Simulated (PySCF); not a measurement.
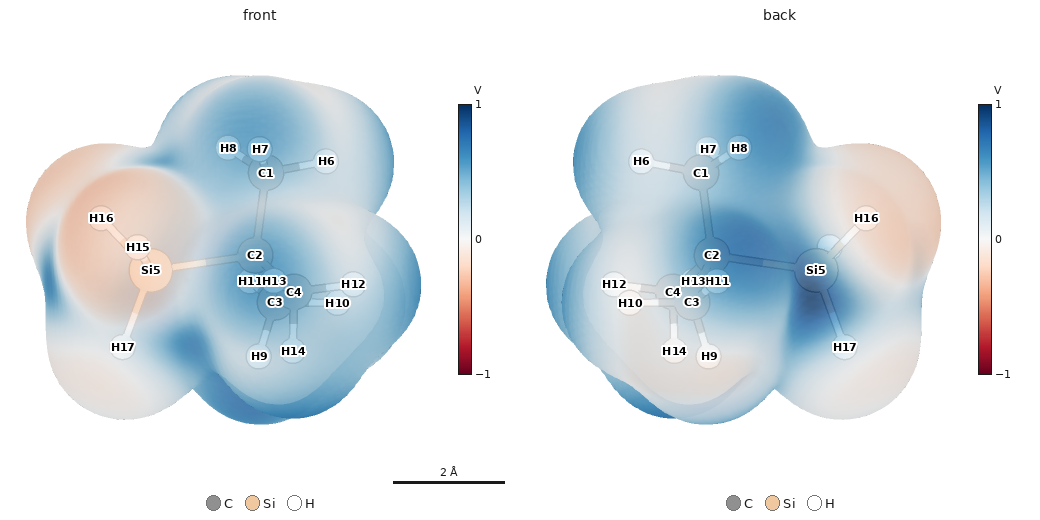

Figure 1: C₄H₁₂Si. The electrostatic potential painted on the density surface at 0.002 e/bohr³, seen from the front and from behind; red is negative and blue positive.

Geometry: GFN2-xTB, MD frame at 250 fs, 400 K.

Theory: PySCF, PBE0/pcSseg-1, SCF density, gas phase, non-relativistic.

Input

```
{"job": {"kind": "nmr", "xc": "PBE0", "basis": "pcSseg-1", "pop": false}, "charge": 0, "multiplicity": 1}
C     -0.663100    -0.655100     1.422900
C     -0.385100     0.011200     0.084000
C     -0.335500    -0.932800    -1.114100
C     -1.319500     1.167600    -0.326100
Si     1.352900     0.866100     0.237100
H     -1.645900    -1.221000     1.359300
H     -0.850900     0.169200     2.119600
H      0.150100    -1.309200     1.761800
H     -0.061100    -0.224300    -1.892100
H     -1.407900    -1.223600    -1.319400
H      0.294600    -1.753500    -0.919900
H     -2.373400     0.929200    -0.357600
H     -1.257300     2.154000     0.210200
H     -1.185300     1.442500    -1.351100
H      1.186600     2.061700     1.052800
H      2.342300     0.043300     1.057900
H      1.995300     1.308500    -1.022600
```

Run with:

```sh
OMP_NUM_THREADS=1 python probes_run.py task.json out
```

Q: Which sites attract a positive test charge, and which a negative one?

A: A positive charge is drawn to the negative regions and a negative charge to the positive ones. The most negative region (about −0.3 V) lies over H15 and H16, the most positive (about +0.8 V) over Si5.

Cost: the PBE0/pcSseg-1 NMR shielding run behind this (17 atoms in its input) took 56 s on one thread of Intel Xeon at 2.5 GHz, with a peak memory of 0.73 GiB. The host was shared with other jobs, which can slow a run.
